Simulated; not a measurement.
Run report: CmC, geometry relaxation (part 1 of 2)

- system: CmC (P6₃mc, 4 atoms in the cell)
- method: DFT PBEsol, scalar-relativistic, plane waves, PAW, spin-polarised

The structure was built on a prototype by a generator; it need not be a known phase. Figures and captions count atoms from 1; the log counts them from 0 in places.

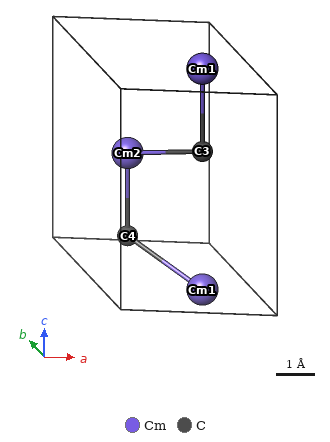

**Figure 1.** The input geometry (ball-and-stick view of the cell of the calculation, seen at an oblique angle; atoms are numbered from 1 in the order of the input). Near neighbours in the crystal (not all of them lie inside the picture): Cm has 4 C at 2.57 to 2.58 Å; C has 4 Cm at 2.57 to 2.58 Å.

## The input
```yaml
crystal:
  lattice:
    - [4.1959074785, 0.0, 0.0]
    - [-2.0979537392, 3.6337624683, 0.0]
    - [0.0, 0.0, 6.8719276821]
  atoms:
    - { symbol: Cm, position: [0.6666666667, 0.3333333333, 0.0], spin: 6.97 }
    - { symbol: Cm, position: [0.3333333333, 0.6666666667, 0.5], spin: 6.97 }
    - { symbol: C, position: [0.6666666667, 0.3333333333, 0.6252] }
    - { symbol: C, position: [0.3333333333, 0.6666666667, 0.1252] }
basis:
  ecutwfc: 420
  ecutrho_ratio: 4
kpoints:
  mp_grid: { grid: [6, 6, 4] }
hamiltonian:
  xc: pbesol
scf:
  occupations: { method: gaussian, width: 0.05 }
  lower_state_search: "off"
output:
  forces: true
  stress: true
  eigenvalues: true
  populations: true
magnetization:
  spin_polarized: true
relax:
  f_tol: 0.04
  max_steps: 40
  cell: { stress_tol: 0.4, fix: [volume] }
checkpoint:
  read: start.run
  write: ck
  compress: false
  write_wavefunctions: false
  write_every: 100000
```

Run as:
```bash
dft run input.yaml --threads 4 --pin off --max-ram 4096MiB --backend cpu --events-out ev --progress --plain --runs-dir out
```

## Log
```
Warning: checkpoint.read: spin seed differs: saved 042228a86fac…, current 98e6ab89197e…; the loaded state replaces the seed-built initial guess (but the starting_ns of a DFT+U solve that opens without the state's occupation matrices), so the run may converge into the producing seed's basin, or, where the symmetry group that follows from this deck's starting moments and starting_ns does not hold the saved magnetisation, lose that magnetisation at its first build. Where atoms have moved since the state was saved, this difference can also decide whether moments are moved with them. A self-consistent run of this deck without the state starts from its starting moments and, under a DFT+U term, its starting_ns
Cm: projections on atomic orbitals take those of the free atom [Xe 4f14 5d10] 5f7 6s2 6p6 6d1 7s2, of charge +0.00 (hamiltonian.pseudopotentials.projection_atoms); the dataset's partial waves leave at most 1.5e-4 of an orbital's norm unspanned inside its sphere
Engine: dft, aarch64-unknown-linux-gnu
Pseudopotentials: kind: paw
Pseudopotential: Cm, paw, valence charge 18, recommended cutoff 420 eV (normal), Cm.paw
Pseudopotential: C, paw, valence charge 4, recommended cutoff 420 eV (normal), C.paw
Functional definition: PBEsol
  exchange = pbesol_x
  correlation = pbesol_c
Crystal: 4 atoms, lattice volume = 104.776 Å³
Basis set: ecut = 420 eV, 1997 PW (Γ), exchange–correlation on 60×60×96 points (8 copies of the dense FFT grid, shifted against one another)
Bands: 35, of which v1, the nominal top of the filled ones, is band 22 counted from 1 (21 counted from 0)
Symmetry: 12 space group operations
Space group: P63mc (ITA 186), of the structure as read, at distance tolerance 4.7e-5 Å
Magnetic group: BNS 186.203 (UNI 1433), of the structure as read, at distance tolerance 4.7e-5 Å
k-points: 21 of 144 (time reversal used)
Non-local potential: Cm, projectors of the file, l = 0: 3, l = 1: 2, l = 2: 2, l = 3: 3
Non-local potential: C, projectors of the file, l = 0: 2, l = 1: 2, l = 2: 1
PAW form: soft (Blöchl's): semilocal exchange-correlation on the pseudo side does not see the compensation charge
PAW frozen core: Cm, regenerated for the run's functional, and the local potential with it (the file was generated under x = pbe(κ = 0.804, μ = 0.2195149727645171), c = pbe(β = 0.06672455060314922))
PAW frozen core: C, regenerated for the run's functional, and the local potential with it (the file was generated under x = pbe(κ = 0.804, μ = 0.2195149727645171), c = pbe(β = 0.06672455060314922))
PAW one-centre angular grid: Cm, 590 points (default); XC on 64 Gauss nodes
PAW one-centre angular grid: C, 110 points (default); XC on 64 Gauss nodes
Initial density: read from a saved state, or passed on in memory by an earlier SCF of this step, an earlier step, the calling program or the single point that the run made first
Stability of the state it starts from, as read at its close in the collinear treatment: not read negative (Ritz values of 1 − χ₀K, real part plus size of imaginary part, from 0.71 to 0.75, by its mixing steps under the symmetry group of the SCF that read it); its run was given moments
Starting moments: Σ|m| = 13.94 μB on 2 of 4 sites; this step starts from the density that it was given
Initial wavefunctions: pseudopotential atomic-orbital guess
Functional: x = pbesol(κ = 0.804, μ = 0.12345679012345678), c = pbesol(β = 0.046)
iter 1 solved again at ethr=7.28e-8 eV; its pass at ethr=3.10e-3 eV (dr2=3.20e-5 eV) is discarded
SCF iter   1: F=—  HF=-32477.506204 eV  |F-HF|=—  |Δ(HF+E_count)|=         —  Δρ=8.58e-7 (↑6.06e-7 ↓8.58e-7)  dr2=3.30e-9  dr2_m=9.75e-11  M=12.000 μB ∫|m|=15.127 μB  β_m=0.30  ethr=7.28e-8  ⟨swp⟩=3.5  Hψ=9079  notcnv=0
eigensolver tolerance schedule: the retry pair's looser diagonalisation over-reported the residual by 9716.80 of it (diagonalisation noise at 0.30 of the residual, at the tolerance the schedule requests for it); recorded, not acted on — ethr = c·dr2/N_el stays at c = 1.0e-1
preconditioner: auto → Kerker (q_TF=auto, 2.361 Å⁻¹)  [metal: Δε(μ)=0.018 eV  Ē_g=10.135 eV  σ=0.050 eV  W_gap=0.20  n_scr=22 (ndim 8)  ℏωp=22.9 eV  f_vac=0.005  D(μ)=3.30/eV (n_scr^D=22)]
spin=Collinear: Kerker preconditioning applied to the charge; magnetization (m = ρ↑ − ρ↓) channel mixes plain (no charge-response kernel on spin).
SCF iter   2: F=-32477.506204 eV  HF=-32477.506204 eV  |F-HF|=2.29e-10  |Δ(HF+E_count)|=   1.36e-8  Δρ=5.26e-7 (↑5.26e-7 ↓4.45e-7)  dr2=1.26e-9  dr2_m=4.78e-11  M=12.000 μB ∫|m|=15.127 μB  ethr=7.50e-12  ⟨swp⟩=6.0  Hψ=5067  notcnv=0
SCF 1 converged in 2 iterations: F = -32477.506204 eV  dr2 = 1.26e-9
  greatest PAW one-centre occupation: 0.995 electrons in one spin orbital (limit 2), on the Cm atom at site 1 (counted from 0), in its partial waves of l = 0
relax step   1: F+E_penalty+E_count = -32477.50620376 eV  Δ(F+E_penalty+E_count) = +0.000e0 eV  max|allowed force component| = 1.233e-1 eV/Å  Δτ_max = 0.0000 Å  P = -15.090 GPa  Ω = 104.776 Å³  fix = [volume]  reactions: volume -15.090 GPa  (2 SCF iters, dr2 threshold 1.00e-7 eV, accepted)
Basis set: ecut = 420 eV, 2033 PW (Γ), exchange–correlation on 60×60×96 points (8 copies of the dense FFT grid, shifted against one another)
Initial density: handed on by an earlier stage of this run
Initial wavefunctions: those handed on with the density
iter 1 solved again at ethr=2.59e-5 eV; its pass at ethr=3.10e-3 eV (dr2=1.14e-2 eV) is discarded
SCF iter   1: F=—  HF=-32477.337705 eV  |F-HF|=—  |Δ(HF+E_count)|=         —  Δρ=1.94e-2 (↑1.70e-2 ↓1.94e-2)  dr2=1.15e-2  dr2_m=3.14e-1  M=12.000 μB ∫|m|=15.116 μB  β_m=0.30  ethr=2.59e-5  ⟨swp⟩=2.0  Hψ=8541  notcnv=0
preconditioner: auto → Kerker (q_TF=auto, 2.361 Å⁻¹)  [metal: Δε(μ)=0.026 eV  Ē_g=10.151 eV  σ=0.050 eV  W_gap=0.28  n_scr=22 (ndim 8)  ℏωp=22.9 eV  f_vac=0.012  D(μ)=4.22/eV (n_scr^D=34)]
spin=Collinear: Kerker preconditioning applied to the charge; magnetization (m = ρ↑ − ρ↓) channel mixes plain (no charge-response kernel on spin).
SCF iter   2: F=—  HF=-32477.427806 eV  |F-HF|=—  |Δ(HF+E_count)|=   9.01e-2  Δρ=1.40e-2 (↑1.23e-2 ↓1.40e-2)  dr2=6.75e-3  dr2_m=1.64e-1  M=12.000 μB ∫|m|=15.115 μB  β_m=0.65  ethr=2.59e-5  ⟨swp⟩=2.2  Hψ=1832  notcnv=0
SCF iter   3: F=—  HF=-32477.524442 eV  |F-HF|=—  |Δ(HF+E_count)|=   9.66e-2  Δρ=3.98e-4 (↑3.98e-4 ↓2.81e-4)  dr2=4.44e-4  dr2_m=4.10e-5  M=12.000 μB ∫|m|=15.112 μB  β_m=0.76  ethr=1.53e-5  ⟨swp⟩=2.0  Hψ=2939  notcnv=0
SCF iter   4: F=—  HF=-32477.524552 eV  |F-HF|=—  |Δ(HF+E_count)|=   1.10e-4  Δρ=2.87e-4 (↑2.87e-4 ↓2.20e-4)  dr2=2.94e-4  dr2_m=9.42e-6  M=12.000 μB ∫|m|=15.111 μB  β_m=0.73  ethr=1.01e-6  ⟨swp⟩=2.0  Hψ=2296  notcnv=0
SCF iter   5: F=—  HF=-32477.524545 eV  |F-HF|=—  |Δ(HF+E_count)|=   6.28e-6  Δρ=1.16e-4 (↑1.16e-4 ↓9.36e-5)  dr2=6.12e-5  dr2_m=1.99e-6  M=12.000 μB ∫|m|=15.111 μB  β_m=0.85  ethr=6.68e-7  ⟨swp⟩=2.4  Hψ=2144  notcnv=0
SCF iter   6: F=—  HF=-32477.524556 eV  |F-HF|=—  |Δ(HF+E_count)|=   1.07e-5  Δρ=4.11e-5 (↑4.11e-5 ↓3.44e-5)  dr2=9.10e-6  dr2_m=1.97e-7  M=12.000 μB ∫|m|=15.111 μB  β_m=0.92  ethr=1.39e-7  ⟨swp⟩=2.3  Hψ=1978  notcnv=0
SCF iter   7: F=—  HF=-32477.524559 eV  |F-HF|=—  |Δ(HF+E_count)|=   2.92e-6  Δρ=1.14e-5 (↑1.14e-5 ↓1.08e-5)  dr2=5.72e-7  dr2_m=2.08e-8  M=12.000 μB ∫|m|=15.111 μB  β_m=0.89  ethr=2.07e-8  ⟨swp⟩=2.3  Hψ=2153  notcnv=0
SCF iter   8: F=-32477.524559 eV  HF=-32477.524559 eV  |F-HF|=3.63e-8  |Δ(HF+E_count)|=   1.74e-7  Δρ=3.49e-6 (↑3.49e-6 ↓3.43e-6)  dr2=4.61e-8  dr2_m=4.21e-9  M=12.000 μB ∫|m|=15.111 μB  ethr=9.09e-10  ⟨swp⟩=4.9  Hψ=5588  notcnv=0
SCF 2 converged in 8 iterations: F = -32477.524559 eV  dr2 = 4.61e-8
relax step   2: F+E_penalty+E_count = -32477.52455918 eV  Δ(F+E_penalty+E_count) = -1.836e-2 eV  max|allowed force component| = 5.782e-2 eV/Å  Δτ_max = 0.0579 Å  P = -15.307 GPa  Ω = 104.776 Å³  energy of the carried Pulay correction = +2.317e-16 eV  fix = [volume]  reactions: volume -15.307 GPa  (8 SCF iters, dr2 threshold 4.00e-7 eV, accepted)
Basis set: ecut = 420 eV, 2021 PW (Γ), exchange–correlation on 60×60×96 points (8 copies of the dense FFT grid, shifted against one another)
iter 1 solved again at ethr=2.16e-6 eV; its pass at ethr=3.10e-3 eV (dr2=9.49e-4 eV) is discarded
SCF iter   1: F=—  HF=-32477.518544 eV  |F-HF|=—  |Δ(HF+E_count)|=         —  Δρ=4.14e-3 (↑3.58e-3 ↓4.14e-3)  dr2=7.55e-4  dr2_m=1.41e-2  M=12.000 μB ∫|m|=15.113 μB  β_m=0.30  ethr=2.16e-6  ⟨swp⟩=2.0  Hψ=7077  notcnv=0
preconditioner: auto → Kerker (q_TF=auto, 2.361 Å⁻¹)  [metal: Δε(μ)=0.028 eV  Ē_g=10.144 eV  σ=0.050 eV  W_gap=0.29  n_scr=22 (ndim 8)  ℏωp=22.9 eV  f_vac=0.006  D(μ)=4.34/eV (n_scr^D=34)]
spin=Collinear: Kerker preconditioning applied to the charge; magnetization (m = ρ↑ − ρ↓) channel mixes plain (no charge-response kernel on spin).
SCF iter   2: F=—  HF=-32477.522531 eV  |F-HF|=—  |Δ(HF+E_count)|=   3.99e-3  Δρ=2.98e-3 (↑2.60e-3 ↓2.98e-3)  dr2=4.46e-4  dr2_m=7.39e-3  M=12.000 μB ∫|m|=15.113 μB  β_m=0.65  ethr=1.72e-6  ⟨swp⟩=2.4  Hψ=1884  notcnv=0
SCF iter   3: F=—  HF=-32477.526803 eV  |F-HF|=—  |Δ(HF+E_count)|=   4.27e-3  Δρ=8.46e-5 (↑8.46e-5 ↓6.39e-5)  dr2=2.50e-5  dr2_m=1.42e-6  M=12.000 μB ∫|m|=15.113 μB  β_m=0.81  ethr=1.01e-6  ⟨swp⟩=2.0  Hψ=2394  notcnv=0
SCF iter   4: F=—  HF=-32477.526805 eV  |F-HF|=—  |Δ(HF+E_count)|=   1.89e-6  Δρ=5.83e-5 (↑5.83e-5 ↓4.75e-5)  dr2=1.52e-5  dr2_m=2.93e-7  M=12.000 μB ∫|m|=15.113 μB  β_m=0.79  ethr=5.67e-8  ⟨swp⟩=2.2  Hψ=2165  notcnv=0
SCF iter   5: F=—  HF=-32477.526804 eV  |F-HF|=—  |Δ(HF+E_count)|=   9.85e-7  Δρ=3.06e-5 (↑3.06e-5 ↓2.39e-5)  dr2=4.16e-6  dr2_m=6.88e-8  M=12.000 μB ∫|m|=15.113 μB  β_m=0.80  ethr=3.45e-8  ⟨swp⟩=2.5  Hψ=2176  notcnv=0
SCF iter   6: F=—  HF=-32477.526804 eV  |F-HF|=—  |Δ(HF+E_count)|=   3.08e-8  Δρ=1.31e-5 (↑1.31e-5 ↓1.14e-5)  dr2=9.58e-7  dr2_m=1.06e-8  M=12.000 μB ∫|m|=15.113 μB  β_m=0.90  ethr=9.46e-9  ⟨swp⟩=1.2  Hψ=1621  notcnv=0
SCF iter   7: F=-32477.526804 eV  HF=-32477.526804 eV  |F-HF|=6.04e-9  |Δ(HF+E_count)|=   7.36e-8  Δρ=3.52e-6 (↑3.52e-6 ↓2.77e-6)  dr2=5.46e-8  dr2_m=7.30e-10  M=12.000 μB ∫|m|=15.113 μB  ethr=4.75e-10  ⟨swp⟩=3.1  Hψ=4947  notcnv=0
SCF 3 converged in 7 iterations: F = -32477.526804 eV  dr2 = 5.46e-8
relax step   3: F+E_penalty+E_count = -32477.52680409 eV  Δ(F+E_penalty+E_count) = -2.245e-3 eV  max|allowed force component| = 3.439e-2 eV/Å  Δτ_max = 0.0127 Å  P = -15.264 GPa  Ω = 104.776 Å³  fix = [volume]  reactions: volume -15.264 GPa  (7 SCF iters, dr2 threshold 2.09e-7 eV, accepted)
Basis set: ecut = 420 eV, 2021 PW (Γ), exchange–correlation on 60×60×90 points (8 copies of the dense FFT grid, shifted against one another)
Initial wavefunctions: pseudopotential atomic-orbital guess (no wavefunctions were taken with the density)
iter 1 solved again at ethr=7.69e-8 eV; its pass at ethr=3.10e-3 eV (dr2=3.38e-5 eV) is discarded
SCF iter   1: F=—  HF=-32477.527249 eV  |F-HF|=—  |Δ(HF+E_count)|=         —  Δρ=4.74e-5 (↑4.74e-5 ↓4.64e-5)  dr2=6.53e-7  dr2_m=9.25e-7  M=12.000 μB ∫|m|=15.113 μB  β_m=0.30  ethr=7.69e-8  ⟨swp⟩=3.5  Hψ=9037  notcnv=0
preconditioner: auto → Kerker (q_TF=auto, 2.361 Å⁻¹)  [metal: Δε(μ)=0.026 eV  Ē_g=10.144 eV  σ=0.050 eV  W_gap=0.27  n_scr=22 (ndim 8)  ℏωp=22.9 eV  f_vac=0.007  D(μ)=4.35/eV (n_scr^D=34)]
spin=Collinear: Kerker preconditioning applied to the charge; magnetization (m = ρ↑ − ρ↓) channel mixes plain (no charge-response kernel on spin).
SCF iter   2: F=—  HF=-32477.527250 eV  |F-HF|=—  |Δ(HF+E_count)|=   3.67e-7  Δρ=3.44e-5 (↑3.44e-5 ↓3.35e-5)  dr2=3.50e-7  dr2_m=4.93e-7  M=12.000 μB ∫|m|=15.113 μB  β_m=0.65  ethr=1.48e-9  ⟨swp⟩=2.0  Hψ=1910  notcnv=0
SCF iter   3: F=—  HF=-32477.527252 eV  |F-HF|=—  |Δ(HF+E_count)|=   2.29e-6  Δρ=2.55e-6 (↑2.55e-6 ↓1.83e-6)  dr2=1.60e-8  dr2_m=1.81e-9  M=12.000 μB ∫|m|=15.113 μB  β_m=0.67  ethr=7.96e-10  ⟨swp⟩=2.0  Hψ=2351  notcnv=0
SCF iter   4: F=—  HF=-32477.527252 eV  |F-HF|=—  |Δ(HF+E_count)|=   2.05e-9  Δρ=1.29e-6 (↑1.29e-6 ↓1.02e-6)  dr2=6.01e-9  dr2_m=4.12e-10  M=12.000 μB ∫|m|=15.113 μB  β_m=0.75  ethr=5.82e-12  ⟨swp⟩=4.8  Hψ=4759  notcnv=0
SCF iter   5: F=—  HF=-32477.527252 eV  |F-HF|=—  |Δ(HF+E_count)|=  8.99e-10  Δρ=8.22e-7 (↑8.22e-7 ↓7.54e-7)  dr2=3.41e-9  dr2_m=9.71e-11  M=12.000 μB ∫|m|=15.113 μB  β_m=0.80  ethr=5.82e-12  ⟨swp⟩=3.8  Hψ=3561  notcnv=0
SCF iter   6: F=-32477.527252 eV  HF=-32477.527252 eV  |F-HF|=5.46e-11  |Δ(HF+E_count)|=  1.24e-10  Δρ=2.12e-7 (↑2.12e-7 ↓2.09e-7)  dr2=3.09e-10  dr2_m=4.52e-12  M=12.000 μB ∫|m|=15.113 μB  ethr=5.82e-12  ⟨swp⟩=3.5  Hψ=3464  notcnv=0
SCF 4 converged in 6 iterations: F = -32477.527252 eV  dr2 = 3.09e-10
  greatest PAW one-centre occupation: 0.995 electrons in one spin orbital (limit 2), on the Cm atom at site 0 (counted from 0), in its partial waves of l = 0
relax step   4: F+E_penalty+E_count = -32477.52725186 eV  Δ(F+E_penalty+E_count) = -4.478e-4 eV  max|allowed force component| = 3.455e-2 eV/Å  Δτ_max = 0.0000 Å  P = -15.260 GPa  Ω = 104.776 Å³  fix = [volume]  reactions: volume -15.260 GPa  stress off target by 7.58e-2 GPa on what of the cell is left free  SCF on the basis re-selected at this cell (its energy is not comparable with the rows above)  (6 SCF iters)
```

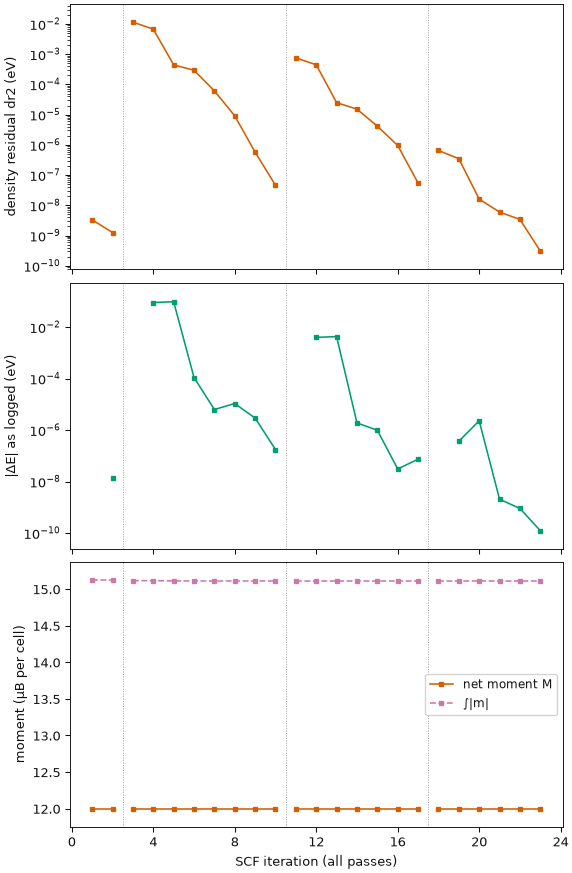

**Figure 2.** Convergence of the self-consistent field: density residual dr2, size of the energy change and magnetic moment against the SCF iteration. The dotted lines part the SCF passes of the relaxation: geometry steps, rejected trials and re-solves on a re-selected basis. The passes take 2, 8, 7 and 6 iterations. The net moment stays at 12.0 μB per cell.

Run time: the PBEsol fixed-volume relaxation behind this (4 atoms in its input) needed 26 s of wall time on 4 threads of Arm Neoverse N1, with a peak memory of 0.48 GiB. The host was shared, and the program was a development build.
